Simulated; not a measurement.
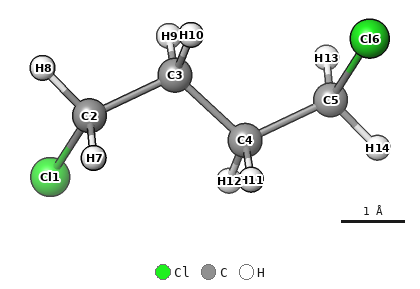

Figure 1. The input geometry (ball-and-stick view, seen at an oblique angle; atoms are numbered from 1 in the order of the input). Bond lengths as drawn: C–C 1.54 Å, C–Cl 1.82 Å and C–H 1.09 Å.

C4H8Cl2 (charge +1): geometry relaxation

- system: C4H8Cl2 (1,4-dichlorobutane), charge +1, multiplicity 2
- method: HF/STO-3G, UHF

The geometry was optimised with HF/STO-3G. Figures and captions count atoms from 1; the log counts them from 0 in places.

### The program's output
```
The last accepted step is kept in runs//last_step.txt (removed where the run ends without a failure and the disk answers)
Functional definition: HF
  name "HF"
  exchange = exact_x
  correlation = 0
660 factors; integrals over basis functions are off by at most 1.3e-5 eV
mean field evaluation 1: about -28923.6209 eV, gradient 2.0e1 eV
mean field evaluation 2: about -28923.8636 eV, gradient 2.0e1 eV
mean field evaluation 4: about -28928.0430 eV, gradient 2.0e0 eV
mean field evaluation 8: about -28928.4041 eV, gradient 7.7e-1 eV
mean field evaluation 16: about -28928.4204 eV, gradient 5.9e-3 eV
mean field evaluation 32: about -28929.0791 eV, gradient 5.8e-8 eV
mean field evaluation 64: about -28929.0747 eV, gradient 2.6e-1 eV
mean field evaluation 96: about -28928.1358 eV, gradient 6.2e0 eV
mean field evaluation 128: about -28927.8064 eV, gradient 2.0e0 eV
mean field -28929.07908974 eV, -1063.1240477138 hartree, gradient 5.8e-8 eV, S^2 0.752845; 3 other end points of the search recorded, 0 dependent functions left out
the calculation of the forces begins
reference -28929.07908974 eV, -1063.1240477138 hartree; 33, 32 occupied and 13, 14 virtual orbitals, 660 factors
relax step   1: F+E_penalty+E_count = -28929.07908974 eV  Δ(F+E_penalty+E_count) = +0.000e0 eV  max|allowed force component| = 3.032e0 eV/Å  Δτ_max = 0.0000 Å  (325 SCF iters, accepted)
these checks for a lower state are left out or cut short: starts, cluster_reference, orbital_swaps, neighbouring_geometries, increment
660 factors; integrals over basis functions are off by at most 1.7e-5 eV
mean field evaluation 160: about -28929.0794 eV, gradient 7.6e-2 eV
mean field -28929.31967323 eV, -1063.1328889940 hartree, gradient 6.0e-6 eV, S^2 0.753023; 1 other end points of the search recorded, 0 dependent functions left out
[... from here on the field's lines of each further geometry are left out, up to the last ...]
relax step   2: F+E_penalty+E_count = -28929.31967323 eV  Δ(F+E_penalty+E_count) = -2.406e-1 eV  max|allowed force component| = 1.333e0 eV/Å  Δτ_max = 0.0934 Å  (103 SCF iters, accepted)
relax step   3: F+E_penalty+E_count = -28929.45613755 eV  Δ(F+E_penalty+E_count) = -1.365e-1 eV  max|allowed force component| = 8.973e-1 eV/Å  Δτ_max = 0.1424 Å  (160 SCF iters, accepted)
relax step   4: F+E_penalty+E_count = -28929.48415965 eV  Δ(F+E_penalty+E_count) = -2.802e-2 eV  max|allowed force component| = 3.892e-1 eV/Å  Δτ_max = 0.0397 Å  (151 SCF iters, accepted)
relax step   5: F+E_penalty+E_count = -28929.49120006 eV  Δ(F+E_penalty+E_count) = -7.040e-3 eV  max|allowed force component| = 1.479e-1 eV/Å  Δτ_max = 0.0153 Å  (99 SCF iters, accepted)
relax step   6: F+E_penalty+E_count = -28929.49264320 eV  Δ(F+E_penalty+E_count) = -1.443e-3 eV  max|allowed force component| = 3.251e-2 eV/Å  Δτ_max = 0.0149 Å  (136 SCF iters, accepted)
relax step   7: F+E_penalty+E_count = -28929.49326464 eV  Δ(F+E_penalty+E_count) = -6.214e-4 eV  max|allowed force component| = 3.586e-2 eV/Å  Δτ_max = 0.0254 Å  (133 SCF iters, accepted)
relax step   8: F+E_penalty+E_count = -28929.49379912 eV  Δ(F+E_penalty+E_count) = -5.345e-4 eV  max|allowed force component| = 4.381e-2 eV/Å  Δτ_max = 0.0327 Å  (99 SCF iters, accepted)
relax step   9: F+E_penalty+E_count = -28929.49411540 eV  Δ(F+E_penalty+E_count) = -3.163e-4 eV  max|allowed force component| = 2.965e-2 eV/Å  Δτ_max = 0.0309 Å  (93 SCF iters, accepted)
relax step  10: F+E_penalty+E_count = -28929.49422926 eV  Δ(F+E_penalty+E_count) = -1.139e-4 eV  max|allowed force component| = 2.175e-2 eV/Å  Δτ_max = 0.0179 Å  (100 SCF iters, accepted)
the calculation of the forces begins
reference -28929.49425404 eV, -1063.1393047204 hartree; 33, 32 occupied and 13, 14 virtual orbitals, 660 factors
relax step  11: F+E_penalty+E_count = -28929.49425404 eV  Δ(F+E_penalty+E_count) = -2.478e-5 eV  max|allowed force component| = 7.863e-3 eV/Å  Δτ_max = 0.0018 Å  (100 SCF iters, accepted)
660 factors; integrals over basis functions are off by at most 1.9e-5 eV
mean field evaluation 352: about -28929.2610 eV, gradient 1.3e-1 eV
mean field evaluation 384: about -28929.4942 eV, gradient 8.4e-3 eV
mean field evaluation 416: about -28929.4875 eV, gradient 1.4e-2 eV
mean field evaluation 448: about -28929.4837 eV, gradient 8.7e-2 eV
mean field evaluation 480: about -28929.4832 eV, gradient 2.5e-2 eV
mean field evaluation 512: about -28929.4908 eV, gradient 1.2e-2 eV
mean field evaluation 544: about -28929.4878 eV, gradient 1.6e-2 eV
```

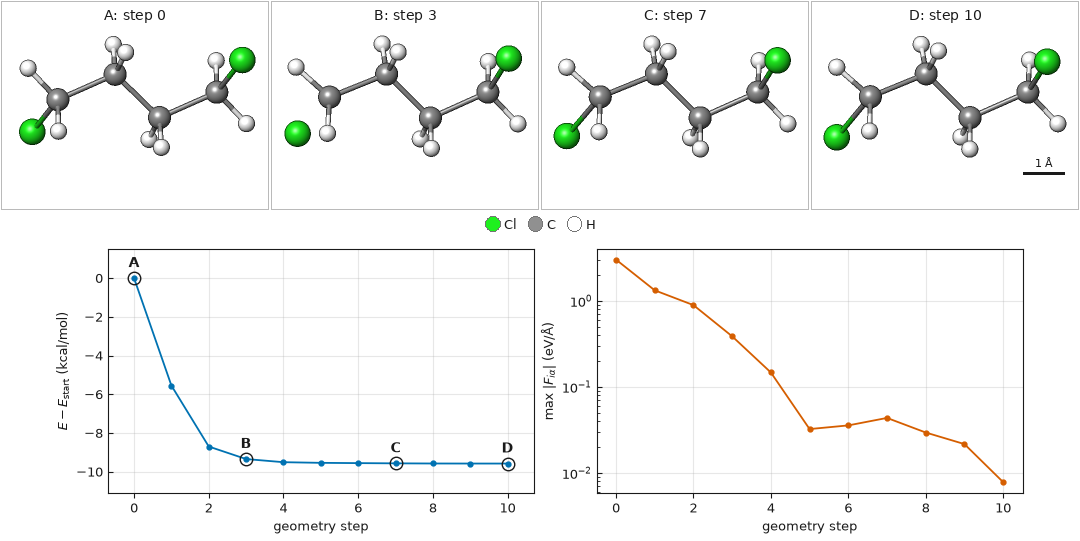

Figure 2. Frames of the relaxation (ball-and-stick view, seen at a tilt) above the curves, on which the letters mark them (the first geometry is step 0 here and step 1 in the log).

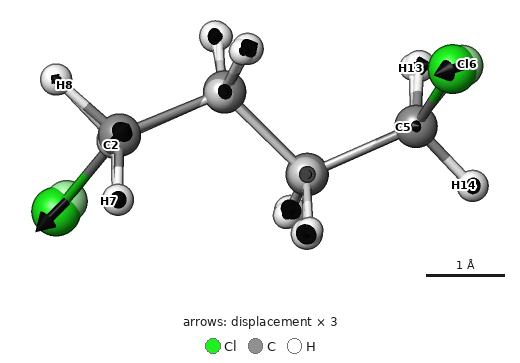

Figure 3. Start (faint) and end (solid) with the displacements as black arrows, magnified 3 times (ball-and-stick view, seen at a tilt). The two geometries are laid on each other by the best rigid fit. After 10 geometry steps the energy has fallen by 9.57 kcal/mol. The largest force component goes from 3 to 0.0079 eV/Å. The atom that moves furthest after the best rigid fit is Cl1 (0.20 Å). By element the largest moves are Cl 0.20 Å, C 0.17 Å, H 0.15 Å. Among the contacts that change: Cl1–C2 1.818 → 2.061 Å, C2–C3 1.543 → 1.528 Å, C2–H7 1.090 → 1.102 Å, C5–Cl6 1.818 → 1.810 Å. Among the angles that change: Cl1–C2–H8 106.7° → 96.9°, Cl1–C2–H7 106.9° → 97.6°, C3–C2–H8 110.7° → 117.4°. (Atoms are counted from 1 in the order of the input.)

```
mean field -28929.49425404 eV, -1063.1393047204 hartree, gradient 4.2e-8 eV, S^2 0.753640; 5 other end points of the search recorded, 0 dependent functions left out
the calculation of the forces begins
reference -28929.49425404 eV, -1063.1393047204 hartree; 33, 32 occupied and 13, 14 virtual orbitals, 660 factors
Total energy: -28929.49425404 eV, -1063.1393047204 hartree
Atom 0 at    -0.351466    -2.686273    -1.486399 Å, force     0.004629     0.003569     0.003378 eV/Å
Atom 1 at     0.990319    -1.639172    -0.323790 Å, force     0.001199     0.004638     0.001912 eV/Å
Atom 2 at     0.236842    -0.556014     0.446277 Å, force    -0.001705    -0.002927    -0.000450 eV/Å
Atom 3 at    -0.386133     0.551669    -0.434563 Å, force    -0.003961    -0.000828    -0.002939 eV/Å
Atom 4 at    -0.845149     1.756659     0.415456 Å, force     0.007863     0.001599     0.005534 eV/Å
Atom 5 at     0.559749     2.509817     1.273462 Å, force    -0.003637    -0.000125    -0.001178 eV/Å
Atom 6 at     1.666838    -1.320415    -1.132889 Å, force    -0.003283    -0.002685    -0.000973 eV/Å
Atom 7 at     1.368434    -2.500480     0.250633 Å, force    -0.002159    -0.000931    -0.001751 eV/Å
Atom 8 at    -0.494441    -1.015628     1.110527 Å, force     0.000477     0.001090    -0.000396 eV/Å
Atom 9 at     1.028247    -0.124776     1.073184 Å, force    -0.000294    -0.001063    -0.001484 eV/Å
Atom 10 at     0.342428     0.888885    -1.170352 Å, force    -0.000671     0.000386     0.001235 eV/Å
Atom 11 at    -1.253798     0.160864    -0.965834 Å, force     0.001370    -0.000978    -0.000230 eV/Å
Atom 12 at    -1.572680     1.456771     1.170911 Å, force     0.000489    -0.000227    -0.002284 eV/Å
Atom 13 at    -1.289190     2.518106    -0.226623 Å, force    -0.000319    -0.001518    -0.000373 eV/Å
Dipole moment:     0.077995    -1.841804    -0.730168 e Å
```

### Trajectory as extended XYZ (Å, eV, eV/Å), 11 frames, from step=1 to step=11
```
14
Properties=species:S:1:pos:R:3:forces:R:3 step=1 energy=-28929.07909
Cl   -0.4304   -2.5932   -1.3342   -1.7825  -1.2700  -1.2082
C     0.8711   -1.7237   -0.4097    3.0320   2.0240   1.7382
C     0.3038   -0.5622    0.4321   -1.1649   0.3240   0.1122
C    -0.3039    0.5621   -0.4321   -0.0519   0.2183  -0.2426
C    -0.8711    1.7237    0.4097    0.1514   0.2107   0.3541
Cl    0.4306    2.5932    1.3339   -0.0804  -0.2401  -0.1530
H     1.5954   -1.3661   -1.1423   -0.1053  -0.1291  -0.5648
H     1.3494   -2.4656    0.2302   -0.2719  -0.7256   0.0770
H    -0.4467   -0.9505    1.1176    0.0256  -0.0708   0.1434
H     1.1223   -0.1612    1.0282    0.3375  -0.2458  -0.0684
H     0.4466    0.9503   -1.1177    0.0402  -0.0085  -0.0275
H    -1.1225    0.1611   -1.0281   -0.0764   0.0203  -0.0400
H    -1.5952    1.3662    1.1425   -0.0424  -0.0250  -0.0240
H    -1.3495    2.4656   -0.2301   -0.0111  -0.0825  -0.0964
14
Properties=species:S:1:pos:R:3:forces:R:3 step=2 energy=-28929.31967
Cl   -0.4107   -2.6052   -1.3116   -1.3331  -0.9712  -1.0461
C     0.9413   -1.6910   -0.3796    1.2440   0.9048   1.3031
C     0.2696   -0.5450    0.4286    0.2220  -0.1487  -0.2449
C    -0.3382    0.5742   -0.4507   -0.0491  -0.0905   0.0363
C    -0.8770    1.7303    0.4163    0.1871   0.1393   0.0405
Cl    0.4765    2.5120    1.3384   -0.1527  -0.0370  -0.0585
H     1.6374   -1.3767   -1.1690   -0.1025   0.0154  -0.0297
H     1.3535   -2.4965    0.2507   -0.0581   0.1151  -0.0904
H    -0.4604   -0.9568    1.1260    0.0359  -0.0683  -0.0651
H     1.1064   -0.1556    1.0129   -0.0217   0.1417   0.0777
H     0.4158    0.9555   -1.1377   -0.0036  -0.0084   0.0133
H    -1.1689    0.1872   -1.0417    0.0154  -0.0342   0.0213
H    -1.6140    1.3786    1.1397    0.0074   0.0113  -0.0060
H    -1.3314    2.4890   -0.2222    0.0090   0.0309   0.0484
14
Properties=species:S:1:pos:R:3:forces:R:3 step=3 energy=-28929.45614
Cl   -0.4689   -2.7049   -1.3950    0.2818   0.0893   0.1175
C     0.9724   -1.6773   -0.3571   -0.0062   0.8973   0.7062
C     0.2733   -0.5380    0.4337   -0.0170  -0.5704  -0.4064
C    -0.3480    0.5740   -0.4452    0.0818  -0.0312   0.0114
C    -0.8681    1.7453    0.4176   -0.1306  -0.0559  -0.0656
Cl    0.4757    2.5093    1.3508    0.1055   0.0481   0.0546
H     1.6452   -1.3620   -1.1693   -0.1642  -0.1989  -0.2362
H     1.3830   -2.4886    0.2673   -0.2143  -0.2191  -0.2217
H    -0.4512   -0.9774    1.1205    0.0149   0.0628  -0.0017
H     1.0937   -0.1246    1.0305    0.0425  -0.0087   0.0094
H     0.4019    0.9467   -1.1415   -0.0139  -0.0042  -0.0171
H    -1.1837    0.1799   -1.0248    0.0075  -0.0008   0.0541
H    -1.6171    1.4056    1.1346    0.0006   0.0089  -0.0149
H    -1.3082    2.5119   -0.2219    0.0115  -0.0171   0.0104
14
Properties=species:S:1:pos:R:3:forces:R:3 step=4 energy=-28929.48416
Cl   -0.4415   -2.7050   -1.3987    0.0323   0.0031  -0.0076
C     0.9943   -1.6556   -0.3373   -0.3892   0.2596   0.1700
C     0.2742   -0.5337    0.4419    0.2453  -0.3890  -0.2400
C    -0.3499    0.5723   -0.4411    0.0556   0.0029   0.0006
C    -0.8680    1.7498    0.4158   -0.0685  -0.0520  -0.0356
Cl    0.4767    2.5111    1.3553    0.0336   0.0103   0.0056
H     1.6274   -1.3735   -1.1974    0.0083  -0.0512   0.1484
H     1.3647   -2.5179    0.2477    0.0516   0.1536  -0.1092
H    -0.4493   -0.9814    1.1241    0.0204   0.0472  -0.0050
H     1.0871   -0.1105    1.0450   -0.0148   0.0138   0.0321
H     0.3967    0.9401   -1.1436   -0.0109  -0.0011  -0.0062
H    -1.1880    0.1718   -1.0124    0.0081   0.0043   0.0423
H    -1.6234    1.4161    1.1287    0.0108   0.0088   0.0021
H    -1.3010    2.5165   -0.2281    0.0174  -0.0104   0.0027
14
Properties=species:S:1:pos:R:3:forces:R:3 step=5 energy=-28929.49120
Cl   -0.4344   -2.6989   -1.4067    0.0005  -0.0030  -0.0146
C     0.9812   -1.6517   -0.3382   -0.0719   0.0956   0.1130
C     0.2741   -0.5378    0.4434    0.0257  -0.1479  -0.1328
C    -0.3478    0.5684   -0.4394   -0.0046   0.0218   0.0057
C    -0.8661    1.7465    0.4143   -0.0061   0.0031   0.0000
Cl    0.4823    2.5128    1.3474    0.0002  -0.0068  -0.0087
H     1.6240   -1.3634   -1.1864    0.0009  -0.0283   0.0521
H     1.3627   -2.5082    0.2435    0.0279   0.0451  -0.0571
H    -0.4517   -0.9799    1.1258    0.0086   0.0315   0.0129
H     1.0864   -0.1154    1.0477    0.0089  -0.0075   0.0120
H     0.3965    0.9344   -1.1453   -0.0044  -0.0030   0.0025
H    -1.1878    0.1670   -1.0064    0.0007  -0.0014   0.0138
H    -1.6189    1.4152    1.1310    0.0071   0.0021   0.0029
H    -1.3005    2.5111   -0.2308    0.0066  -0.0013  -0.0016
14
Properties=species:S:1:pos:R:3:forces:R:3 step=6 energy=-28929.49264
Cl   -0.4235   -2.6990   -1.4168    0.0040  -0.0056  -0.0105
C     0.9794   -1.6490   -0.3352    0.0140   0.0054   0.0231
C     0.2687   -0.5418    0.4420   -0.0325  -0.0020  -0.0190
C    -0.3526    0.5661   -0.4390   -0.0150   0.0041  -0.0090
C    -0.8634    1.7474    0.4143    0.0070   0.0035   0.0082
Cl    0.4926    2.5096    1.3393    0.0069   0.0019   0.0008
H     1.6274   -1.3571   -1.1771    0.0013  -0.0039   0.0048
H     1.3671   -2.5033    0.2435    0.0065  -0.0031  -0.0121
H    -0.4574   -0.9818    1.1250    0.0014   0.0081   0.0085
H     1.0793   -0.1187    1.0486    0.0092  -0.0047   0.0062
H     0.3897    0.9284   -1.1487   -0.0032  -0.0022   0.0003
H    -1.1965    0.1662   -1.0008   -0.0024  -0.0012   0.0009
H    -1.6140    1.4206    1.1354    0.0026   0.0009   0.0007
H    -1.2969    2.5125   -0.2305    0.0002  -0.0012  -0.0029
14
Properties=species:S:1:pos:R:3:forces:R:3 step=7 energy=-28929.49327
Cl   -0.4049   -2.7035   -1.4336    0.0052   0.0102   0.0051
C     0.9802   -1.6468   -0.3318    0.0359  -0.0303  -0.0158
C     0.2608   -0.5446    0.4417   -0.0355   0.0262   0.0125
C    -0.3607    0.5637   -0.4387   -0.0058  -0.0038  -0.0024
C    -0.8594    1.7497    0.4153    0.0136   0.0071   0.0052
Cl    0.5078    2.5075    1.3283   -0.0070  -0.0047  -0.0074
H     1.6340   -1.3503   -1.1675   -0.0008   0.0090  -0.0050
H     1.3693   -2.5011    0.2453   -0.0040  -0.0089   0.0079
H    -0.4653   -0.9856    1.1240   -0.0036  -0.0063  -0.0017
H     1.0690   -0.1200    1.0512    0.0050  -0.0015  -0.0007
H     0.3790    0.9208   -1.1538   -0.0037  -0.0022  -0.0014
H    -1.2099    0.1661   -0.9942   -0.0018   0.0011   0.0013
H    -1.6064    1.4289    1.1426    0.0035   0.0020   0.0013
H    -1.2934    2.5152   -0.2289   -0.0010   0.0022   0.0012
14
Properties=species:S:1:pos:R:3:forces:R:3 step=8 energy=-28929.49380
Cl   -0.3816   -2.6982   -1.4560    0.0120   0.0023   0.0066
C     0.9845   -1.6438   -0.3274    0.0164  -0.0163  -0.0376
C     0.2490   -0.5497    0.4422    0.0066   0.0327   0.0438
C    -0.3729    0.5587   -0.4381    0.0031  -0.0053   0.0019
C    -0.8533    1.7527    0.4158    0.0047  -0.0015  -0.0032
Cl    0.5308    2.5052    1.3074   -0.0040  -0.0014  -0.0042
H     1.6479   -1.3380   -1.1522   -0.0083   0.0101  -0.0070
H     1.3724   -2.4993    0.2486   -0.0166  -0.0167   0.0161
H    -0.4782   -0.9959    1.1199   -0.0034  -0.0162  -0.0139
H     1.0517   -0.1225    1.0578   -0.0092   0.0066  -0.0049
H     0.3627    0.9074   -1.1617   -0.0062  -0.0019  -0.0007
H    -1.2302    0.1645   -0.9837    0.0016   0.0043   0.0048
H    -1.5933    1.4411    1.1544    0.0059   0.0023  -0.0047
H    -1.2895    2.5178   -0.2271   -0.0025   0.0011   0.0031
14
Properties=species:S:1:pos:R:3:forces:R:3 step=9 energy=-28929.49412
Cl   -0.3589   -2.6954   -1.4767    0.0026   0.0106   0.0083
C     0.9877   -1.6409   -0.3247    0.0156  -0.0086  -0.0296
C     0.2400   -0.5536    0.4443    0.0125   0.0046   0.0282
C    -0.3823    0.5545   -0.4361    0.0011   0.0020  -0.0030
C    -0.8476    1.7560    0.4162   -0.0182  -0.0149  -0.0101
Cl    0.5498    2.5070    1.2865    0.0155   0.0079   0.0085
H     1.6593   -1.3268   -1.1400   -0.0119   0.0028   0.0064
H     1.3708   -2.4999    0.2499   -0.0096   0.0003   0.0117
H    -0.4892   -1.0072    1.1150   -0.0004  -0.0094  -0.0130
H     1.0366   -0.1241    1.0665   -0.0110   0.0021  -0.0082
H     0.3490    0.8957   -1.1675   -0.0070  -0.0023   0.0025
H    -1.2467    0.1630   -0.9725    0.0055   0.0045   0.0061
H    -1.5804    1.4523    1.1653    0.0077   0.0026  -0.0098
H    -1.2879    2.5194   -0.2262   -0.0024  -0.0022   0.0020
14
Properties=species:S:1:pos:R:3:forces:R:3 step=10 energy=-28929.49423
Cl   -0.3503   -2.6851   -1.4871    0.0012  -0.0033  -0.0002
C     0.9908   -1.6387   -0.3231   -0.0021  -0.0013  -0.0156
C     0.2358   -0.5564    0.4463    0.0141  -0.0004   0.0120
C    -0.3870    0.5511   -0.4347    0.0052   0.0063   0.0013
C    -0.8444    1.7567    0.4155    0.0052   0.0014   0.0061
Cl    0.5615    2.5099    1.2733   -0.0218  -0.0127  -0.0140
H     1.6669   -1.3195   -1.1327   -0.0044  -0.0016   0.0097
H     1.3693   -2.5003    0.2507   -0.0023   0.0022   0.0006
H    -0.4954   -1.0162    1.1106    0.0029   0.0005  -0.0045
H     1.0272   -0.1250    1.0735   -0.0082   0.0009  -0.0031
H     0.3415    0.8878   -1.1710   -0.0033  -0.0023   0.0029
H    -1.2552    0.1605   -0.9655    0.0033   0.0033   0.0035
H    -1.5722    1.4572    1.1710    0.0076   0.0036  -0.0013
H    -1.2885    2.5178   -0.2269    0.0027   0.0034   0.0025
14
Properties=species:S:1:pos:R:3:forces:R:3 step=11 energy=-28929.49425
Cl   -0.3515   -2.6863   -1.4864    0.0046   0.0036   0.0034
C     0.9903   -1.6392   -0.3238    0.0012   0.0046   0.0019
C     0.2368   -0.5560    0.4463   -0.0017  -0.0029  -0.0004
C    -0.3861    0.5517   -0.4346   -0.0040  -0.0008  -0.0029
C    -0.8451    1.7567    0.4155    0.0079   0.0016   0.0055
Cl    0.5597    2.5098    1.2735   -0.0036  -0.0001  -0.0012
H     1.6668   -1.3204   -1.1329   -0.0033  -0.0027  -0.0010
H     1.3684   -2.5005    0.2506   -0.0022  -0.0009  -0.0018
H    -0.4944   -1.0156    1.1105    0.0005   0.0011  -0.0004
H     1.0282   -0.1248    1.0732   -0.0003  -0.0011  -0.0015
H     0.3424    0.8889   -1.1704   -0.0007   0.0004   0.0012
H    -1.2538    0.1609   -0.9658    0.0014  -0.0010  -0.0002
H    -1.5727    1.4568    1.1709    0.0005  -0.0002  -0.0023
H    -1.2892    2.5181   -0.2266   -0.0003  -0.0015  -0.0004
```

This output came from the following input.

### Input
```yaml
crystal:
  periodic: [false, false, false]
  atoms:
    - {symbol: Cl, position_ang: [-0.430413, -2.593165, -1.334202]}
    - {symbol: C, position_ang: [0.871125, -1.723654, -0.409735]}
    - {symbol: C, position_ang: [0.303825, -0.562187, 0.432085]}
    - {symbol: C, position_ang: [-0.303916, 0.562141, -0.432065]}
    - {symbol: C, position_ang: [-0.871075, 1.723684, 0.409748]}
    - {symbol: Cl, position_ang: [0.430617, 2.593247, 1.333950]}
    - {symbol: H, position_ang: [1.595403, -1.366122, -1.142307]}
    - {symbol: H, position_ang: [1.349431, -2.465616, 0.230158]}
    - {symbol: H, position_ang: [-0.446705, -0.950455, 1.117639]}
    - {symbol: H, position_ang: [1.122290, -0.161161, 1.028167]}
    - {symbol: H, position_ang: [0.446581, 0.950332, -1.117700]}
    - {symbol: H, position_ang: [-1.122452, 0.161137, -1.028064]}
    - {symbol: H, position_ang: [-1.595249, 1.366227, 1.142460]}
    - {symbol: H, position_ang: [-1.349463, 2.465603, -0.230134]}
basis:
  gaussian:
    orbitals: STO-3G
total_charge: 1
magnetization:
  spin_polarized: true
  initial_magnetization: 1
hamiltonian:
  xc: hf
relax: {}
```

Launch command:
```bash
dft run molecule.yaml --threads 1 --pin off --max-ram 3480MiB --events-out events.jsonl --progress --plain --runs-dir runs
```

### Summary

```json
{"quantity": "outcome", "value": "converged"}
{"quantity": "total energy", "value": "−1063.139305 hartree"}
{"quantity": "basis functions", "value": "46"}
{"quantity": "largest force", "value": "0.010 eV/Å"}
{"quantity": "⟨S²⟩", "value": "0.754"}
{"quantity": "SCF solution under orbital rotations", "value": "stable"}
{"quantity": "hardware", "value": "1 thread of Intel Xeon @ 2.90GHz (Ice Lake), 16 GiB of memory available, shared host"}
{"quantity": "wall time", "value": "28 s"}
{"quantity": "peak memory", "value": "0.17 GiB"}
```
